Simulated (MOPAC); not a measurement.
# PM6 run of C3H8Ge (SMILES C=C[CH2][GeH3])

What is the vertical ionisation energy of C3H8Ge at PM6? 

The calculation is run with MOPAC 23.2.5.

5 further runs of the same task are left out: 5 set aside as unsound or not needed.

## (1) The structure to begin with

The species is C3H8Ge (12 atoms), meant as a singlet with charge 0. SMILES: `C=C[CH2][GeH3]`. Geometry: optimised at PM6. This is one conformer, not always the lowest.

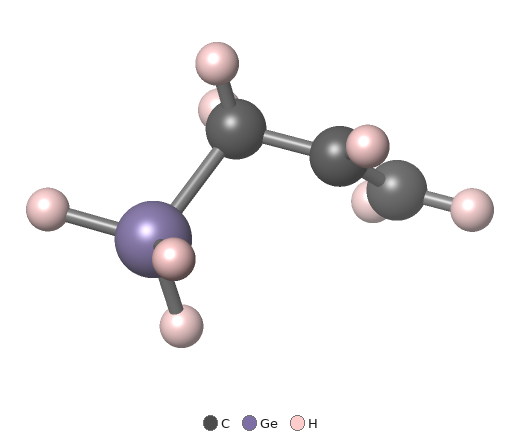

Viewed from a chosen angle; carbon dark grey, germanium purple, hydrogen pink.

## (2) Vibrational wavenumbers at PM6

Contents of mol.mop:

```
PM6 THERMO FORCE AUX(PRECISION=9) THREADS=1
C3H8Ge

C     -1.179680 +1     1.592250 +1    -0.054554 +1
C     -0.096554 +1     1.019251 +1     0.471875 +1
C      0.004496 +1    -0.428350 +1     0.792935 +1
Ge     0.910409 +1    -1.349233 +1    -0.700429 +1
H     -2.084784 +1     1.057392 +1    -0.298579 +1
H     -1.238135 +1     2.644900 +1    -0.284935 +1
H      0.795694 +1     1.609019 +1     0.702179 +1
H     -0.989950 +1    -0.885303 +1     0.958810 +1
H      0.568743 +1    -0.591228 +1     1.730194 +1
H      2.301376 +1    -0.742797 +1    -0.840582 +1
H      0.072306 +1    -1.109518 +1    -1.950970 +1
H      0.979366 +1    -2.829473 +1    -0.346698 +1
```

Command:

```console
$ mopac mol.mop
```

mol.out:

```text
MOPAC v23.2.5
PM6 CALCULATION RESULTS
[...]
           Empirical Formula: C3 H8 Ge  =    12 atoms
      MOLECULAR POINT GROUP   :   C1
[...]
 DIPOLE           X         Y         Z       TOTAL
 POINT-CHG.     0.598     0.238     0.374     0.745
 HYBRID        -0.052     0.038    -0.162     0.174
 SUM            0.547     0.276     0.213     0.648
          GRADIENT NORM =   0.08534
[...]
          ZERO POINT ENERGY      55.629 KCAL/MOL
[...]
 FREQUENCY            46.07         Ge 4 -- H 12         +20.1% (740.7%)      0.5%
[...]
 FREQUENCY            71.10         C  1 -- C  2         +19.2% (637.3%)      0.0%
[...]
 FREQUENCY          2724.89         C  2 -- H  7         +33.5% ( 59.5%)     99.8%
[...]
 FREQUENCY          2737.50         C  3 -- H  9         +47.6% ( 68.3%)     97.1%
[...]
 FREQUENCY          2751.32         C  2 -- H  7         +58.7% ( 77.6%)    100.0%
[...]
 FREQUENCY          2794.20         C  1 -- H  5         +50.6% ( 70.4%)     95.4%
[...]
   TEMP. (K)   PARTITION FUNCTION   H.O.F.    ENTHALPY  HEAT CAPACITY ENTROPY
                                   KCAL/MOL   CAL/MOLE    CAL/K/MOL  CAL/K/MOL
 298.00  VIB.     0.4574D+02                  2336.8671    16.6336    15.4388
         ROT.     0.1165D+06                   888.2803     2.9808    26.1622
         INT.     0.5327D+07                  3225.1474    19.6144    41.6010
         TRA.     0.1219D+28                  1480.4672     4.9680    40.1758
         TOT.                       23.722    4705.6145    24.5824    81.7767
 200.00  VIB.     0.1277D+02                  1024.1728    10.1902    10.1828
         ROT.     0.6403D+05                   596.1613     2.9808    24.9735
[...]
           FORCE CONSTANT IN CARTESIAN COORDINATES (Millidynes/A)
    ATOM   CHEMICAL       X               Y               Z
   NUMBER   SYMBOL  FORCE CONSTANT  FORCE CONSTANT  FORCE CONSTANT
      1       C       13.669748        6.576602        1.993072
      2       C       14.097032        7.602047        2.349315
      3       C        6.445087        6.987204        4.697034
      4      Ge        4.348197        4.380626        3.744259
      5       H        1.939011        3.034263        0.351282
      6       H        1.887137        3.073127        0.342691
      7       H        1.780815        3.297417        0.376907
      8       H        1.441039        2.845582        1.088749
      9       H        2.917260        0.700308        1.724626
     10       H        1.057242        1.968215        0.560920
[...]
 * JOB ENDED NORMALLY *
[...]
```

It took 0.37 s on 1 thread of AMD EPYC 7R43 (Zen 3), shared host.

## (3) The doublet cation: the energy at PM6

Contents of job.mop:

```
PM6 UHF CHARGE=1 DOUBLET DISP 1SCF AUX(PRECISION=9) THREADS=1
PM6 energy

C -1.179680 1 1.592250 1 -0.054554 1
C -0.096554 1 1.019251 1 0.471875 1
C 0.004496 1 -0.428350 1 0.792935 1
Ge 0.910409 1 -1.349233 1 -0.700429 1
H -2.084784 1 1.057392 1 -0.298579 1
H -1.238135 1 2.644900 1 -0.284935 1
H 0.795694 1 1.609019 1 0.702179 1
H -0.989950 1 -0.885303 1 0.958810 1
H 0.568743 1 -0.591228 1 1.730194 1
H 2.301376 1 -0.742797 1 -0.840582 1
H 0.072306 1 -1.109518 1 -1.950970 1
H 0.979366 1 -2.829473 1 -0.346698 1
```

Command:

```console
$ mopac job.mop
```

job.out:

```text
MOPAC v23.2.5
PM6 CALCULATION RESULTS
[...]
           Empirical Formula: C3 H8 Ge  =    12 atoms
      MOLECULAR POINT GROUP   :   C1
[...]
     SCF FIELD WAS ACHIEVED
[...]
                              SUM =        235.03703 KCAL/MOL = FINAL HEAT OF FORMATION
          TOTAL ENERGY            =       -546.24825 EV
          ELECTRONIC ENERGY       =      -2003.47397 EV
          CORE-CORE REPULSION     =       1457.22572 EV
          COSMO AREA              =        130.31 SQUARE ANGSTROMS
          COSMO VOLUME            =        122.09 CUBIC ANGSTROMS
          IONIZATION POTENTIAL    =         16.026908 EV
          ALPHA SOMO LUMO (EV)    =        -16.054 -5.898
          BETA  SOMO LUMO (EV)    =        -16.027 -8.722
          NO. OF ALPHA ELECTRONS  =         12
          NO. OF BETA  ELECTRONS  =         11
          MOLECULAR WEIGHT        =        116.6862         POINT GROUP:  C1
[...]
                             CARTESIAN COORDINATES
   1    C       -1.179680000     1.592250000    -0.054554000
   2    C       -0.096554000     1.019251000     0.471875000
   3    C        0.004496000    -0.428350000     0.792935000
   4   Ge        0.910409000    -1.349233000    -0.700429000
   5    H       -2.084784000     1.057392000    -0.298579000
   6    H       -1.238135000     2.644900000    -0.284935000
   7    H        0.795694000     1.609019000     0.702179000
   8    H       -0.989950000    -0.885303000     0.958810000
   9    H        0.568743000    -0.591228000     1.730194000
  10    H        2.301376000    -0.742797000    -0.840582000
  11    H        0.072306000    -1.109518000    -1.950970000
  12    H        0.979366000    -2.829473000    -0.346698000
[...]
              NET ATOMIC CHARGES AND DIPOLE CONTRIBUTIONS
  ATOM NO.   TYPE          CHARGE      No. of ELECS.   s-Pop       p-Pop
    1          C          -0.110423        4.1104     1.16251     2.94791
    2          C           0.156430        3.8436     1.14508     2.69849
    3          C          -0.499582        4.4996     1.12396     3.37562
    4         Ge           0.107504        3.8925     1.19922     2.69327
    5          H           0.198500        0.8015     0.80150
    6          H           0.203567        0.7964     0.79643
    7          H           0.183980        0.8160     0.81602
    8          H           0.221862        0.7781     0.77814
    9          H           0.236999        0.7630     0.76300
   10          H           0.093366        0.9066     0.90663
   11          H           0.084743        0.9153     0.91526
   12          H           0.123054        0.8769     0.87695
 DIPOLE           X         Y         Z       TOTAL
 POINT-CHG.    -2.358     4.182     1.300     4.974
 HYBRID        -0.388     0.359     0.466     0.704
 SUM           -2.746     4.541     1.766     5.593
[...]
                    (S**2)  =    0.763596
[...]
 * JOB ENDED NORMALLY *
[...]
```

It took 0.08 s on 1 thread of AMD EPYC 7R43 (Zen 3), shared host.

## (4) Summary of results

At PM6:

```
                                          quantity           value
                     run 2, PM6: heat of formation   23.7 kcal/mol
            run 2, PM6: lowest harmonic wavenumber         46 cm⁻¹
           run 2, PM6: highest harmonic wavenumber       2794 cm⁻¹
                     run 2, PM6: zero-point energy    232.8 kJ/mol
                      doublet cation: total energy    -20.07425 Eh
        doublet cation: HOMO energy (over α and β)       -16.03 eV
        doublet cation: LUMO energy (over α and β)        -8.72 eV
                 doublet cation: heat of formation  235.0 kcal/mol
                              doublet cation: ⟨S²⟩           0.764
vertical ionisation energy (to the doublet cation)        9.163 eV
```

Removing an electron at fixed nuclei costs 9.16 eV (211 kcal/mol). All 30 modes (run 2, PM6) are real, so the shape is a minimum at this level.
